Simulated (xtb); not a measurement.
# C2H3OS− (SMILES CC(=O)[S-]): GFN0-xTB

What is the energy change on altering one bond length of C2H3OS− at GFN0-xTB? 

The results are computed with xtb 6.7.1.

2 further runs of the same task are left out: 2 set aside as unsound or not needed.

## 1. Starting point

The species is C2H3OS− (7 atoms), meant as a singlet with charge -1. As SMILES, `CC(=O)[S-]`. The shape is that of a GFN2-xTB optimisation.

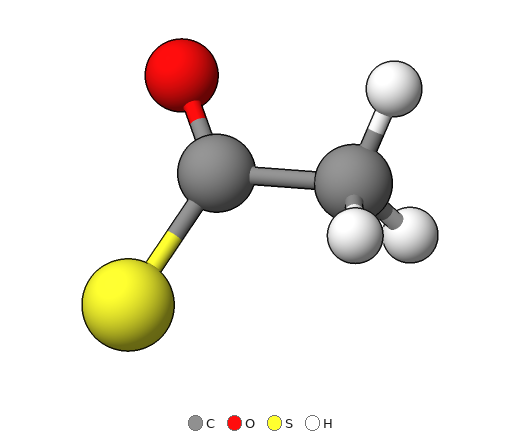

The structure, seen from a chosen angle (carbon grey, oxygen red, sulfur yellow, hydrogen white).

## 2. Energy and gradient at GFN0-xTB

The input, .CHRG:

```
-1
```

The input, .UHF:

```
0
```

The input, struc.xyz:

```xyz
7
C2H3OS
C      0.16990     0.66806    -0.00672
C     -0.07978    -0.84381     0.09271
O      0.62857    -1.53008     0.82494
S     -1.37401    -1.39244    -0.84574
H      1.18665     0.90525     0.31004
H     -0.53354     1.18179     0.65011
H      0.00221     1.01124    -1.02535
```

Command:

```
xtb --gfn 0 --grad -- struc.xyz > out.txt 2> xtb.err
```

The log of the run:

```text
* xtb version 6.7.1
[...]
          :  # basis functions                  28          :
[...]
          :  # electrons                        24          :
[...]
 Zeroth order Hamiltonian       ...        0 min,  0.000 sec ( 14.229%)
[...]
         ::                     SUMMARY                     ::
         :::::::::::::::::::::::::::::::::::::::::::::::::::::
         :: total energy             -13.911070639780 Eh    ::
         :: gradient norm              0.051140165083 Eh/a0 ::
         :: HOMO-LUMO gap              3.613359879413 eV    ::
         ::.................................................::
         :: H0 energy                -12.817903795340 Eh    ::
         :: repulsion energy           0.113226556569 Eh    ::
         :: electrostat energy        -1.191758333097 Eh    ::
         :: -> Gsolv                   0.000000000000 Eh    ::
         ::    -> Gsasa                0.000000000000 Eh    ::
         ::    -> Gshift               0.000000000000 Eh    ::
         :: dispersion energy         -0.001811896490 Eh    ::
         :: short-range corr.         -0.012823171422 Eh    ::
         :: add. restraining           0.000000000000 Eh    ::
         :: total charge              -1.000000000000 e     ::
         :::::::::::::::::::::::::::::::::::::::::::::::::::::
[...]
        12        2.0000           -0.4009151             -10.9095 (HOMO)
        13                         -0.2681266              -7.2961 (LUMO)
[...]
     #   Z          covCN         q      C6AA      α(0)
     1   6 C        3.806    -0.395    32.512     8.216
     2   6 C        2.805     0.454    20.533     7.400
     3   8 O        0.876    -0.748    29.957     7.344
     4  16 S        1.053    -0.413   156.990    21.195
     5   1 H        0.924     0.052     2.295     2.369
     6   1 H        0.924     0.026     2.638     2.540
     7   1 H        0.925     0.024     2.673     2.557
[...]
     #   Z sym  total        # sym  WBO       # sym  WBO       # sym  WBO
 ---------------------------------------------------------------------------
     1   6 C    3.977 --     5 H    0.978     7 H    0.976     2 C    0.966
                             6 H    0.965
     2   6 C    3.882 --     3 O    1.670     4 S    1.246     1 C    0.966
     3   8 O    1.950 --     2 C    1.670     4 S    0.198
     4  16 S    1.503 --     2 C    1.246     3 O    0.198
     5   1 H    0.988 --     1 C    0.978
     6   1 H    0.984 --     1 C    0.965
     7   1 H    0.988 --     1 C    0.976
 ---------------------------------------------------------------------------
[...]
          | TOTAL ENERGY              -13.911070639780 Eh   |
          | GRADIENT NORM               0.051140165083 Eh/α |
          | HOMO-LUMO GAP               3.613359879413 eV   |
           -------------------------------------------------
[...]
```

Standard error:

```text
normal termination of xtb
```

Run time: 0.047 s. Hardware: 1 thread of AMD EPYC 7R13 (Zen 3), shared host.

## 3. The distorted shape

.CHRG is that of step 2.

.UHF is that of step 2.

The input, coord:

```
$coord
      0.698518364707      3.548015601042     -0.163011554962  c
     -0.150762350223     -1.594569801220      0.175196509014  c
      1.187825150156     -2.891432148767      1.558910669249  o
     -2.596502592497     -2.631330244974     -1.598216972641  s
      2.619897401920      3.996239740542      0.435578092274  h
     -0.630790580400      4.518824603046      1.078217255475  h
      0.381630190868      4.196531812492     -2.087943277290  h
$end
```

Command:

```
xtb --json --gfn 0 --grad -- coord | tee xtb.out
```

The log of the run:

```text
* xtb version 6.7.1
[...]
          :  # basis functions                  28          :
[...]
          :  # electrons                        24          :
[...]
 Zeroth order Hamiltonian       ...        0 min,  0.000 sec ( 14.535%)
[...]
         ::                     SUMMARY                     ::
         :::::::::::::::::::::::::::::::::::::::::::::::::::::
         :: total energy             -13.840134602703 Eh    ::
         :: gradient norm              0.199429415409 Eh/a0 ::
         :: HOMO-LUMO gap              1.974146709925 eV    ::
         ::.................................................::
         :: H0 energy                -12.723912477250 Eh    ::
         :: repulsion energy           0.101080284808 Eh    ::
         :: electrostat energy        -1.202976309450 Eh    ::
         :: -> Gsolv                   0.000000000000 Eh    ::
         ::    -> Gsasa                0.000000000000 Eh    ::
         ::    -> Gshift               0.000000000000 Eh    ::
         :: dispersion energy         -0.001681243331 Eh    ::
         :: short-range corr.         -0.012644857480 Eh    ::
         :: add. restraining           0.000000000000 Eh    ::
         :: total charge              -1.000000000000 e     ::
         :::::::::::::::::::::::::::::::::::::::::::::::::::::
[...]
        12        2.0000           -0.3935290             -10.7085 (HOMO)
        13                         -0.3209804              -8.7343 (LUMO)
[...]
     #   Z          covCN         q      C6AA      α(0)
     1   6 c        2.774    -0.605    50.748    11.630
     2   6 c        1.831     0.269    25.439     8.139
     3   8 o        0.876    -0.646    27.185     6.997
     4  16 s        0.995    -0.337   153.490    20.958
     5   1 h        0.924     0.111     1.685     2.030
     6   1 h        0.924     0.105     1.740     2.063
     7   1 h        0.925     0.104     1.750     2.069
[...]
     #   Z sym  total        # sym  WBO       # sym  WBO       # sym  WBO
 ---------------------------------------------------------------------------
     1   6 c    3.183 --     5 h    1.005     7 h    1.005     6 h    1.005
     2   6 c    3.762 --     3 o    2.168     4 s    1.505
     3   8 o    2.533 --     2 c    2.168     4 s    0.316
     4  16 s    1.856 --     2 c    1.505     3 o    0.316
     5   1 h    0.996 --     1 c    1.005
     6   1 h    0.997 --     1 c    1.005
     7   1 h    0.996 --     1 c    1.005
 ---------------------------------------------------------------------------
[...]
          | TOTAL ENERGY              -13.840134602703 Eh   |
          | GRADIENT NORM               0.199429415409 Eh/α |
          | HOMO-LUMO GAP               1.974146709925 eV   |
           -------------------------------------------------
[...]
```

Standard error:

```text
normal termination of xtb
```

Run time: 0.052 s. Hardware: 1 thread of AMD EPYC 7R13 (Zen 3), shared host.

## 4. Outcome

Level: GFN0-xTB.

```
                                                         quantity         value
                                        first shape: total energy  -13.91107 Eh
                                         first shape: HOMO energy     -10.91 eV
                                         first shape: LUMO energy      -7.30 eV
                                       first shape: HOMO–LUMO gap       3.61 eV
                                   first shape: dispersion energy  -4.76 kJ/mol
                            first shape: largest force on an atom    2.085 eV/Å
                      first shape: mean polarisability (D4 model)    51.6 bohr³
                                    distorted shape: total energy  -13.84013 Eh
                                     distorted shape: HOMO energy     -10.71 eV
                                     distorted shape: LUMO energy      -8.73 eV
                                   distorted shape: HOMO–LUMO gap       1.97 eV
                               distorted shape: dispersion energy  -4.41 kJ/mol
                        distorted shape: largest force on an atom    7.638 eV/Å
                  distorted shape: mean polarisability (D4 model)    53.9 bohr³
energy change with the C1–C2 bond stretched from 1.536 to 2.764 Å      1.930 eV
```

**Reading.** With the C1–C2 bond stretched from 1.536 to 2.764 Å the energy rises by 1.93 eV (186 kJ/mol). The first shape isn't relaxed at this level, so the change isn't measured from a minimum. The largest force (first shape) is 2.09 eV/Å: the shape isn't a stationary point for this species at this level.
